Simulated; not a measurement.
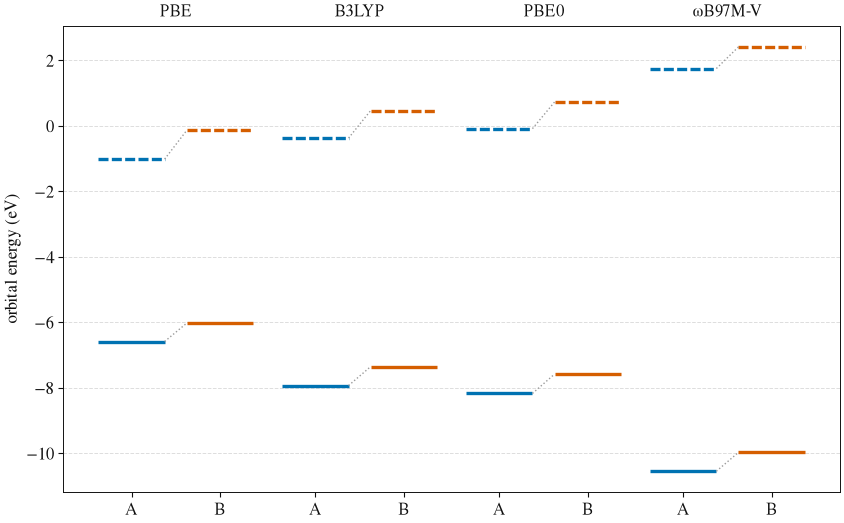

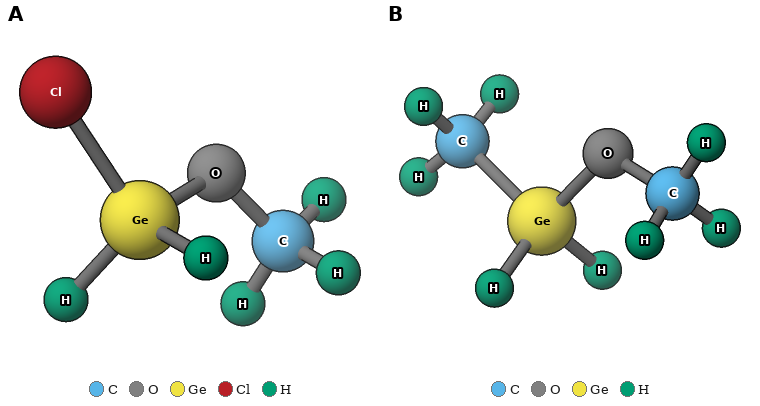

One change: A, CH₅ClGeO (SMILES C[O][GeH2][Cl]), becomes B, C₂H₈GeO (SMILES C[O][GeH2][CH3]). Cl on Ge is replaced by CH₃. HOMO (solid) and LUMO (dashed) computed in def2-TZVPP at PBE0-D4/def2-TZVP geometries, both minima by their frequencies, gas phase. Empty levels above zero depend strongly on the basis.

What does the change do to HOMO and LUMO?

Answer. PBE: the HOMO rises by 0.56 eV, the LUMO rises by 0.88 eV, and the separation goes from 5.57 to 5.89 eV. B3LYP: the HOMO rises by 0.58 eV, the LUMO rises by 0.84 eV, and the separation goes from 7.56 to 7.82 eV. PBE0: the HOMO rises by 0.59 eV, the LUMO rises by 0.81 eV, and the separation goes from 8.09 to 8.31 eV. ωB97M-V: the HOMO rises by 0.58 eV, the LUMO rises by 0.66 eV, and the separation goes from 12.30 to 12.39 eV.

Do the functionals agree on the effect?

Answer. They agree on the direction for both levels; the HOMO shift lies between 0.56 and 0.59 eV and the LUMO shift between 0.66 and 0.88 eV, while the separations themselves differ by up to 6.7 eV between functionals.

Known limits of this run: one conformer of each flexible molecule.
